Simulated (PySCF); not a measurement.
## What a change does: NMR shielding calculation on C3H6P2

System: C3H6P2.
Method of run 1: GIAO PBE0/pcSseg-1 NMR shielding, non-relativistic, gas phase (PySCF 2.14.0).

The geometry comes from this level: PBE0-D3(BJ)/def2-SVP. Text and figures count atoms from 1; the logs count them from 0 in places.

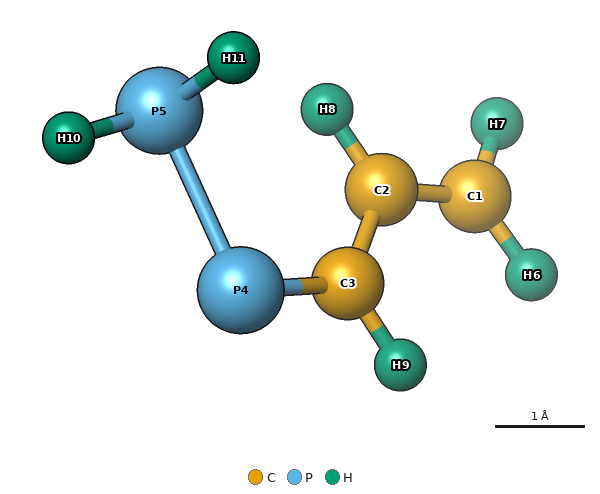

Figure 1. The structure (ball-and-stick view, seen at a tilt; atoms are numbered from 1 in the order of the input). Bond lengths as drawn: C–C 1.34 to 1.44 Å, C–H 1.09 to 1.10 Å, C–P 1.69 Å, H–P 1.43 Å and P–P 2.23 Å.

Input, run 1:
```
{"job": {"kind": "nmr", "xc": "PBE0", "basis": "pcSseg-1"}, "charge": 0, "multiplicity": 1}
C     -2.180088     0.369964     0.144959
C     -0.850148     0.198208     0.041817
C     -0.238207    -0.968022    -0.548902
P      1.378196    -1.338100    -0.859179
P      2.416669     0.491816    -0.106843
H     -2.882454    -0.379005    -0.234039
H     -2.603783     1.264313     0.607756
H     -0.179418     0.974539     0.429687
H     -0.937818    -1.755847    -0.865593
H      3.714060    -0.057141    -0.337801
H      2.398792     1.174244    -1.364482
```

The first line tells a small driver script what to run in PySCF; the rest is the geometry in Å.

Launched with:
```bash
OMP_NUM_THREADS=1 python <driver script> task.json out
```

Hardware: 1 CPU thread, shared host.

Output (run 1):
```
coarse grid: 10232 points
cycle   1  E = -800.0813920786  dE =  3.433e-01  |g| = 2.841e-01  |ddm| = 3.106e+00
cycle   2  E = -800.0473981026  dE =  3.399e-02  |g| = 4.230e-01  |ddm| = 6.874e-01
cycle   3  E = -800.1008886059  dE = -5.349e-02  |g| = 9.809e-02  |ddm| = 5.685e-01
cycle   4  E = -800.1041624807  dE = -3.274e-03  |g| = 2.137e-02  |ddm| = 1.531e-01
cycle   5  E = -800.1042786284  dE = -1.161e-04  |g| = 4.865e-03  |ddm| = 2.689e-02
cycle   6  E = -800.1042865088  dE = -7.880e-06  |g| = 1.652e-03  |ddm| = 8.962e-03
final grid: 89712 points
cycle   7  E = -800.1349748578  dE = -1.338e-05  |g| = 7.320e-03  |ddm| = 2.621e-02
cycle   8  E = -800.1349345631  dE =  4.029e-05  |g| = 1.329e-02  |ddm| = 2.118e-02
cycle   9  E = -800.1349897494  dE = -5.519e-05  |g| = 1.865e-03  |ddm| = 1.622e-02
cycle  10  E = -800.1349908082  dE = -1.059e-06  |g| = 1.460e-04  |ddm| = 2.246e-03
cycle  11  E = -800.1349908136  dE = -5.400e-09  |g| = 5.417e-05  |ddm| = 2.681e-04
cycle  12  E = -800.1349908144  dE = -7.976e-10  |g| = 2.315e-05  |ddm| = 8.333e-05
converged SCF energy = -800.1349908144

GIAO shielding tensors (ppm)
atom      isotropic    diamagn.    paramagn.     s11        s22        s33       span
  0 C       55.993     253.472    -197.480    -42.562     55.911    154.629    197.190
  1 C       41.986     255.792    -213.806    -76.640     42.802    159.795    236.435
  2 C      -16.816     258.828    -275.644   -208.790      9.081    149.260    358.050
  3 P       30.441     966.795    -936.354   -291.235    -42.274    424.831    716.067
  4 P      502.825     966.599    -463.774    409.621    509.817    589.038    179.417
  5 H       25.802      29.737      -3.935     23.174     24.836     29.396      6.222
  6 H       25.693      29.205      -3.513     23.644     24.686     28.749      5.105
  7 H       23.823      32.134      -8.311     19.648     20.915     30.905     11.257
  8 H       22.205      31.040      -8.835     15.973     22.637     28.005     12.032
  9 H       28.192      28.725      -0.534     24.093     25.772     34.710     10.617
 10 H       28.204      28.963      -0.760     23.484     25.783     35.343     11.859
```

For run 2 the input was changed thus:
```diff
-"basis": "pcSseg-1"
+"basis": "pcSseg-2"
+"pop": false
```

Predict how the results change.

The total energy of run 2 is 75.9 kcal/mol lower, which measures the change of settings and not a stability. The dipole moment goes from 1.23 to 1.17 D. Of all shieldings, the largest change is that of P5, by −10.3 ppm. The SCF takes 14 iterations against 12. The basis functions go from 129 to 278.

Output (run 2):
```
coarse grid: 10232 points
cycle   1  E = -800.2200906980  dE =  3.274e-01  |g| = 3.285e-01  |ddm| = 2.488e+00
cycle   2  E = -800.1805858077  dE =  3.950e-02  |g| = 4.654e-01  |ddm| = 6.580e-01
cycle   3  E = -800.2415181676  dE = -6.093e-02  |g| = 1.249e-01  |ddm| = 5.950e-01
cycle   4  E = -800.2466256779  dE = -5.108e-03  |g| = 2.950e-02  |ddm| = 2.043e-01
cycle   5  E = -800.2468471285  dE = -2.215e-04  |g| = 5.655e-03  |ddm| = 3.710e-02
cycle   6  E = -800.2468563903  dE = -9.262e-06  |g| = 2.035e-03  |ddm| = 1.016e-02
final grid: 89712 points
cycle   7  E = -800.2559058424  dE = -5.618e-05  |g| = 7.890e-03  |ddm| = 3.705e-02
cycle   8  E = -800.2558613462  dE =  4.450e-05  |g| = 1.428e-02  |ddm| = 1.905e-02
cycle   9  E = -800.2559223478  dE = -6.100e-05  |g| = 2.085e-03  |ddm| = 1.540e-02
cycle  10  E = -800.2559235996  dE = -1.252e-06  |g| = 2.659e-04  |ddm| = 3.056e-03
cycle  11  E = -800.2559236128  dE = -1.322e-08  |g| = 1.304e-04  |ddm| = 3.704e-04
cycle  12  E = -800.2559236162  dE = -3.327e-09  |g| = 6.212e-05  |ddm| = 1.350e-04
cycle  13  E = -800.2559236174  dE = -1.189e-09  |g| = 7.956e-06  |ddm| = 6.213e-05
cycle  14  E = -800.2559236174  dE = -1.592e-11  |g| = 2.085e-06  |ddm| = 1.041e-05
converged SCF energy = -800.2559236174

GIAO shielding tensors (ppm)
atom      isotropic    diamagn.    paramagn.     s11        s22        s33       span
  0 C       53.735     252.523    -198.788    -46.140     53.219    154.127    200.267
  1 C       37.312     251.821    -214.509    -84.679     37.746    158.869    243.548
  2 C      -22.442     250.478    -272.919   -220.164      4.824    148.016    368.180
  3 P       25.366     967.555    -942.189   -285.963    -50.036    412.098    698.062
  4 P      492.559     967.249    -474.690    398.761    498.009    580.907    182.145
  5 H       25.770      30.313      -4.543     23.238     24.907     29.166      5.928
  6 H       25.714      30.063      -4.349     23.637     24.717     28.789      5.152
  7 H       23.377      32.505      -9.127     18.650     20.841     30.641     11.991
  8 H       21.881      30.224      -8.344     14.897     22.699     28.047     13.150
  9 H       28.154      29.488      -1.335     24.304     26.046     34.111      9.807
 10 H       28.196      29.937      -1.741     23.677     26.065     34.848     11.171
```

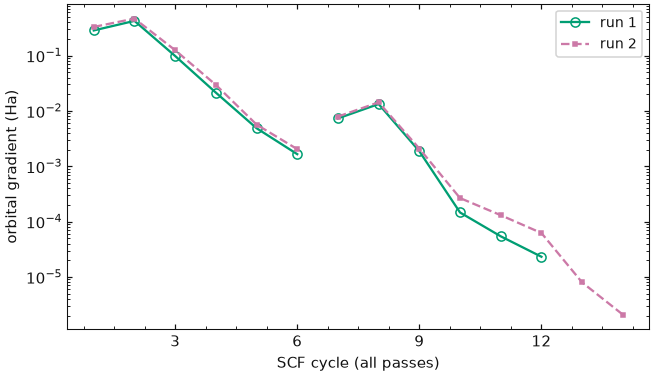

Figure 2. Convergence of the two runs: orbital gradient against the SCF cycle. A break in a curve parts two SCF passes (coarse and final grid). Run 1 takes 12 cycles in all, and run 2 takes 14.

The two runs side by side:

| quantity | run 1 | run 2 |
| --- | --- | --- |
| outcome | converged | converged |
| total energy (hartree) | −800.134991 | −800.255924 |
| HOMO (eV) | −6.69 | −6.67 |
| LUMO (eV) | −2.31 | −2.33 |
| dipole moment (D) | 1.23 | 1.17 |
| shielding of C1 (ppm) | 56.0 | 53.7 |
| shielding of C2 (ppm) | 42.0 | 37.3 |
| shielding of C3 (ppm) | −16.8 | −22.4 |
| shielding of P4 (ppm) | 30.4 | 25.4 |
| shielding of P5 (ppm) | 502.8 | 492.6 |
| shielding of H8 (ppm) | 23.8 | 23.4 |
| shielding of H9 (ppm) | 22.2 | 21.9 |
| SCF iterations | 12 | 14 |
| basis functions | 129 | 278 |
| wall time (shared host) | 11 s | 30 s |

Hardware used for the timed runs behind this: one thread of Arm Neoverse V2. The machines were shared with other jobs.
